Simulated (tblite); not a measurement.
# CH5SbSi (SMILES [CH2]1[SiH2][SbH]1) at GFN1-xTB

Aim: the energy difference between two shapes of CH5SbSi at GFN1-xTB, from 2 runs. 

Program for the calculation: tblite 0.8.0.

22 further runs of the same task are left out: 22 set aside as unsound or not needed.

## Step 1: Starting point

CH5SbSi: 8 atoms, total charge 0, spin state singlet. As SMILES, `[CH2]1[SiH2][SbH]1`. Geometry: optimised at GFN1-xTB.

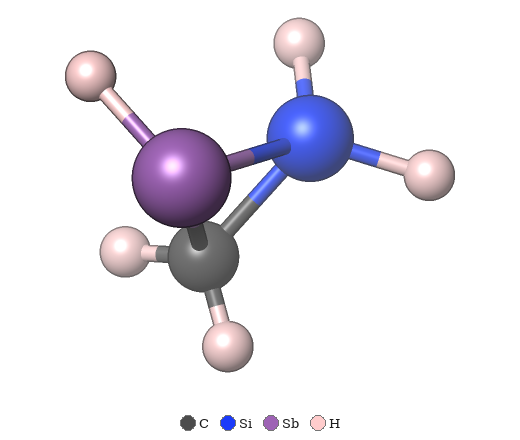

Viewed from a chosen angle; carbon dark grey, silicon blue, antimony purple, hydrogen pink.

## Step 2: The harmonic vibrations at GFN1-xTB

input.xyz

```xyz
8

C     -0.679676    -0.052973    -0.709877
Si     0.724150     0.709379     0.253413
Sb     0.622436    -1.768632     0.178580
H     -0.657879    -0.119700    -1.795866
H     -1.715387    -0.097180    -0.383496
H      0.334964     1.542147     1.375572
H      1.636851     1.506418    -0.547414
H     -0.265459    -1.719451     1.629108
```

xtb_job.py

```python
import json
import numpy as np
from tblite.interface import Calculator
from tblite.interface import symbols_to_numbers
from ase.data import atomic_masses

symbols = list(map(str, np.loadtxt("input.xyz", skiprows=2, usecols=0, dtype=str, ndmin=1)))
numbers = np.array(symbols_to_numbers(symbols))
positions = np.loadtxt("input.xyz", skiprows=2, usecols=(1, 2, 3), ndmin=2) / 0.52917721

calculator = Calculator("GFN1-xTB", numbers, positions, charge=0, uhf=0)
calculator.set("verbosity", 0)
calculator.set("accuracy", 0.01)
sp = calculator.singlepoint()
h = 0.005  # bohr
n = positions.size
H, D = np.zeros((n, n)), np.zeros((n, 3))
for a in range(n):
    g, d = [], []
    for sign in (1, -1):
        x = positions.ravel().copy()
        x[a] += sign * h
        calculator.update(x.reshape(-1, 3))
        y = calculator.singlepoint()
        g.append(y.get('gradient').ravel())
        d.append(y.get('dipole'))
    H[a], D[a] = (g[0] - g[1]) / (2 * h), (d[0] - d[1]) / (2 * h)
mass = np.repeat(atomic_masses[numbers], 3)
H = (H + H.T) / 2 / np.sqrt(np.outer(mass, mass))
# project out translations and rotations
com = positions - atomic_masses[numbers] @ positions / atomic_masses[numbers].sum()
T = [np.tile(v, len(numbers)) for v in np.eye(3)] + [np.cross(com, v).ravel() for v in np.eye(3)]
U, sv, _ = np.linalg.svd((np.array(T) * np.sqrt(mass)).T)
Q = U[:, (sv > 1e-3 * sv.max()).sum():]
w, V = np.linalg.eigh(Q.T @ H @ Q)
freq = np.sign(w) * np.sqrt(np.abs(w)) * 5140.487
inten = (((Q @ V).T / np.sqrt(mass)) @ D) ** 2
inten = inten.sum(axis=1) * 974.88
print(f"E = {sp.get('energy'):.8f} Eh, max gradient {np.abs(sp.get('gradient')).max():.2e} Eh/bohr")
print("mode   frequency/cm^-1   IR/(km/mol)")
for i, (v, s) in enumerate(zip(freq, inten), 1):
    print(f"{i:4d} {v:14.2f} {s:14.3f}")
zpe = freq[freq > 0].sum() / 2 / 219474.63
print(f"imaginary modes: {(freq < -10).sum()}, zero-point energy {zpe:.6f} Eh = {zpe * 2625.4996:.4f} kJ/mol")
out = {k: np.asarray(sp.get(k)).tolist() for k in ("energy", "gradient", "charges", "dipole", "orbital-energies", "orbital-occupations")}
out.update(symbols=symbols, positions=(positions * 0.529177210903).tolist(), frequencies=freq.tolist(), intensities=inten.tolist(), zpe=zpe)
json.dump(out, open("results.json", "w"))
```

On the command line:

```console
$ python xtb_job.py
```

Log:

```text
E = -9.12737068 Eh, max gradient 2.70e-05 Eh/bohr
mode   frequency/cm^-1   IR/(km/mol)
   1         326.19         28.806
   2         359.71          3.510
   3         400.46         14.467
   4         419.26          7.426
   5         476.36         14.348
   6         549.72         98.996
   7         600.13        365.963
   8         665.44        173.531
   9         736.57         27.215
  10         756.25         54.495
  11         810.94          5.618
  12         879.02        486.037
  13        1365.31         21.787
  14        1865.00        658.940
  15        2175.84        380.564
  16        2188.50        284.455
  17        3022.56         21.355
  18        3050.44         14.943
imaginary modes: 0, zero-point energy 0.047039 Eh = 123.5007 kJ/mol
```

Wall time 0.39 s (1 thread of Intel Xeon at 2.70GHz, shared host).

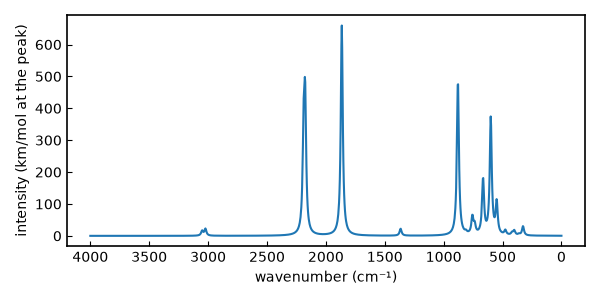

Harmonic infrared spectrum, unscaled, lines broadened by 10 cm⁻¹.

## Step 3: The distorted shape: energy and gradient at GFN1-xTB

calc.py

```python
# GFN1-xTB energy and gradient with ASE
import json
import numpy as np
from ase import Atoms
from ase.units import Bohr
from tblite.ase import TBLite
from ase.units import kcal, mol as mol_
from ase.units import Debye

mol = Atoms(["C", "Si", "Sb", "H", "H", "H", "H", "H"], positions=Bohr * np.array([
    [-1.765416, -0.630190, -0.810940],
    [0.770502, 1.086645, 0.945353],
    [0.605113, -3.706909, 0.756815],
    [-1.728472, -0.555961, -2.851977],
    [-3.674795, -0.570040, -0.095225],
    [-0.012601, 2.586030, 3.113001],
    [3.134753, 2.764348, -1.152053],
    [-1.148534, -3.684233, 3.483425],
]))
start = mol.get_positions()

mol.calc = TBLite(
    method="GFN1-xTB",
    charge=0,
    accuracy=0.1,
    spin_polarization=1.0,
    verbosity=0,
)
print(f"E: {mol.get_potential_energy() / (kcal / mol_):.6f} kcal/mol")
print(f"Dipole: {np.linalg.norm(mol.get_dipole_moment()) / Debye:.4f} D")
print("Charges:", np.round(mol.get_charges(), 4))
print("Forces (eV/angstrom):")
for a, F in zip(mol, mol.get_forces()):
    print(f"{a.symbol:<2} {F[0]:11.6f} {F[1]:11.6f} {F[2]:11.6f}")
json.dump(dict(energy=mol.get_potential_energy(), forces=mol.get_forces().tolist(), dipole=mol.get_dipole_moment().tolist(), charges=mol.get_charges().tolist(),
               symbols=mol.get_chemical_symbols(), start=start.tolist(), final=mol.positions.tolist()), open("results.json", "w"))
```

On the command line:

```console
$ python calc.py
```

Log:

```text
E: -5703.941365 kcal/mol
Dipole: 1.6407 D
Charges: [-0.2479  0.1811  0.2023  0.047   0.0501 -0.0465 -0.1087 -0.0774]
Forces (eV/angstrom):
C    -0.245282    1.060900   -0.221227
Si    1.943816    0.203486   -1.213119
Sb    0.531564   -0.010913    0.474553
H    -0.246007   -0.173462   -0.237586
H    -0.351794   -0.095247   -0.188341
H     0.167478    0.169908   -0.256135
H    -1.937105   -1.177870    1.737452
H     0.137329    0.023198   -0.095597
```

Run time: 0.24 s. Hardware: 1 thread of Intel Xeon at 2.70GHz, shared host.

## Step 4: Results

At GFN1-xTB:

| quantity | value |
| --- | --- |
| first shape: total energy | -9.12737 Eh |
| first shape: dipole moment | 2.52 D |
| first shape: HOMO energy | -10.26 eV |
| first shape: LUMO energy | -6.68 eV |
| first shape: HOMO–LUMO gap | 3.59 eV |
| first shape: largest force on an atom | 0.002 eV/Å |
| first shape: lowest harmonic wavenumber | 326 cm⁻¹ |
| first shape: highest harmonic wavenumber | 3050 cm⁻¹ |
| first shape: zero-point energy | 123.5 kJ/mol |
| distorted shape: total energy | -9.08981 Eh |
| distorted shape: dipole moment | 1.64 D |
| distorted shape: largest force on an atom | 2.856 eV/Å |
| energy change with the atoms displaced | 1.022 eV |

What this shows: With the atoms displaced the energy rises by 1.02 eV (99 kJ/mol). All 18 modes (first shape) are real, so the shape is a minimum at this level. Mulliken charges (first shape) run from -0.24 on C1 to +0.21 on Sb3.
